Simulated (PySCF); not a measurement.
# C6H4ClF (SMILES Fc1ccc(Cl)cc1): what the fields show

```xyz
12

F    -2.7386    0.1222   -0.0773
C    -1.3931    0.0622   -0.0402
C    -0.6689    1.2407   -0.0033
C     0.7121    1.1766    0.0339
C     1.3404   -0.0600    0.0332
Cl    3.0650   -0.1371    0.0790
C     0.6056   -1.2357   -0.0031
C    -0.7756   -1.1761   -0.0392
H    -1.1832    2.1884   -0.0048
H     1.2988    2.0806    0.0637
H     1.1104   -2.1885   -0.0014
H    -1.3716   -2.0741   -0.0666
```

Geometry: GFN2-xTB.

These are results of PBE0/def2-SVPD, SCF density, gas phase in PySCF, not measurements.

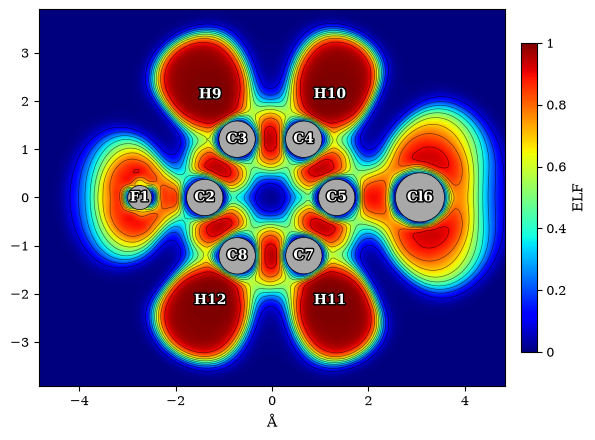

Figure 1. Electron localisation function on the molecular plane. Grey discs cover the atomic cores.

What does the map show?

Answer. Atoms in the plane: F, C, Cl and H. C–F (1.35 Å): the ELF peaks at about 0.85 between the atoms, as expected for a shared but strongly polarised pair. C–C (1.38 Å): the ELF peaks at about 0.95 between the atoms (a covalent bond). C–Cl (1.73 Å): the ELF peaks at about 0.90 between the atoms: localised, covalent bonding. C–H (1.08 Å): the ELF climbs to about 1 towards the hydrogen, as it does in any bond to H; an ordinary covalent bond to hydrogen. The ELF also peaks beside Cl6 and F1, away from the bonds: lone-pair regions.

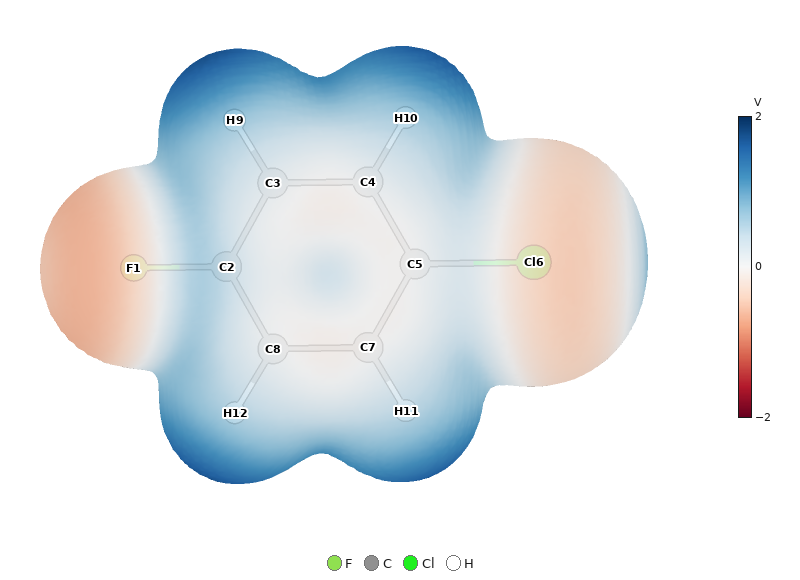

Figure 2. The electrostatic potential painted on the density surface at 0.004 e/bohr³, seen across its widest extent; red is negative and blue positive.

Where is the surface potential most negative and most positive?

Answer. The most negative region (about −0.7 V, or −16 kcal/mol for a unit charge) lies over F1, the most positive (about +1.7 V, or +39 kcal/mol for a unit charge) over H9, H10, H11 and H12. Cl6 shows a σ-hole: about +0.8 V, or +18 kcal/mol for a unit charge at the tip opposite its bond, against about −0.4 V, or −9 kcal/mol for a unit charge on its flanks.

How polar is the molecule by this calculation?

Answer. Its dipole moment is 0.16 D.

Timing: the TDDFT PBE0/def2-SVPD run behind this (12 atoms in its input) took 35 s of wall time on one thread of Arm Neoverse V1, with a peak memory of 0.83 GiB. The host was shared with other jobs, which can slow a run.
